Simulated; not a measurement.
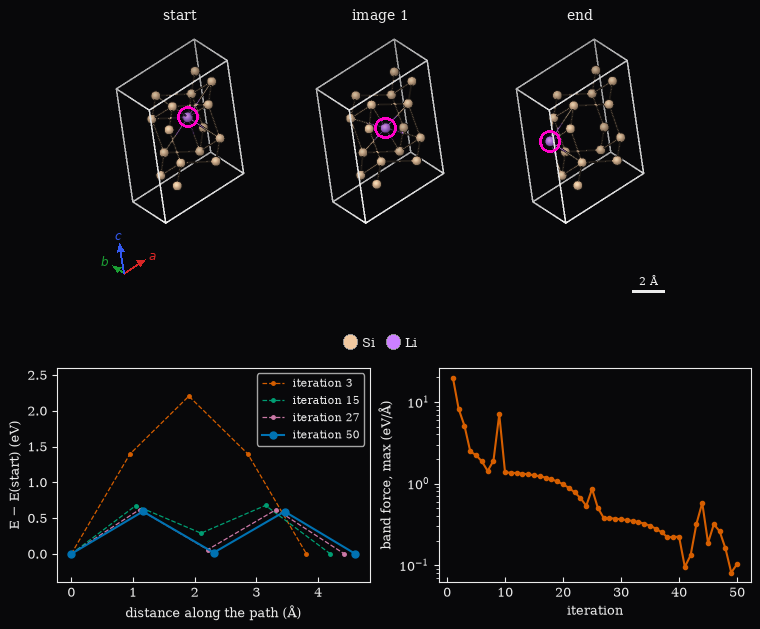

A nudged-elastic-band calculation for Si with an interstitial Li (17 atoms in the cell, charge +1). Images are numbered from 0 (start) to 4 (end). The plot follows the band through its iterations. A ball-and-stick model of the reduced simulation cell (origin moved), seen slightly off an axis. The moving atom is ringed, with any periodic copies. Lengths and directions refer to the drawn axes. Bonds to atoms that aren't drawn are left out.

The calculation used DFT PBE-D3(BJ), scalar-relativistic, plane waves, PAW. Settings: plane-wave cutoff 420 eV; k-point mesh 2 × 2 × 2; Fermi-Dirac smearing 0.05 eV; 3 movable images; climbing image; force threshold 0.05 eV/Å; iteration limit 50; spring constant 100.0 eV/Å²; optimiser FIRE.

> Did the band converge, and can the barrier be trusted?

The result isn't final. The band hadn't converged when the run stopped after 50 iterations. The largest component of the band force went from 20 to 0.1 eV/Å. The barrier read from it is provisional, though the highest image hardly moved in the last two iterations. The spring constant is far from the usual few eV/Å², which spoils the spacing or the steps. The first iteration put the highest image at 8.21 eV. The barrier is about 0.59 eV in both directions, with image 1 at the top; the ends have the same energy. The profile has 2 maxima (images 1, 3) with a dip at image 2 (+0.02 eV), which on an unconverged band is provisional.

Limits of the set-up: the periodic images lie only 7.7 Å apart, so the values are limited by the cell's size; the cell is charged, on a uniform background, and energies carry no finite-size correction.

PAW datasets: the set soft_1.

Timing: the PBE-D3(BJ) path search behind this (17 atoms in its input) lasted 23 min of wall time on one thread of Arm Neoverse N1, with a peak memory of 0.72 GiB. The command was `dft run input.yaml --threads 1 --pin off --max-ram 3072MiB --backend cpu --events-out ev --progress --plain --runs-dir out`. The host was shared, and the program was a development build.
